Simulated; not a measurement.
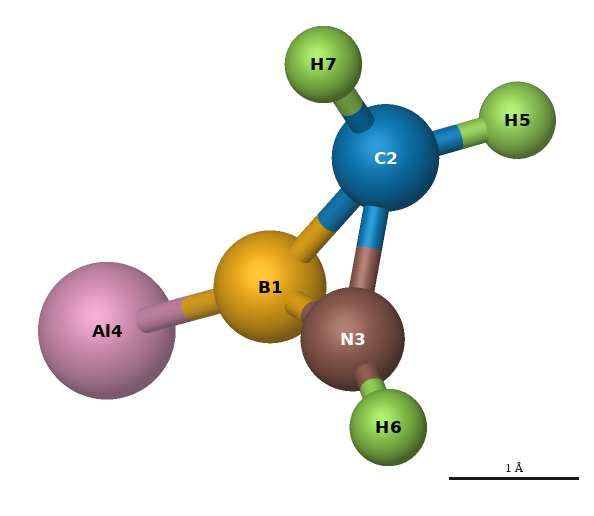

The view is orthographic, and the bar gives the scale. Computed geometry: PBE-D4/def2-SVP optimisation. No frequency run is at hand to confirm it as a minimum.

Write Cartesian coordinates in Å in the frame of the picture: x to the right, y up, z towards the viewer, origin at the mean of the atomic positions.

```xyz
7
CH3AlBN
B   -0.50  -0.31  -0.62
C    0.39   0.69   0.30
N    0.14  -0.72   0.52
Al  -1.77  -0.65  -2.38
H    1.42   0.98  -0.01
H    0.41  -1.40   1.22
H   -0.09   1.42   0.98
```

The calculation behind this (7 atoms in its input) took 25 s (wall time) on 2 threads of Arm Neoverse V2. The host was shared, so the time is rough. The program was a development build.
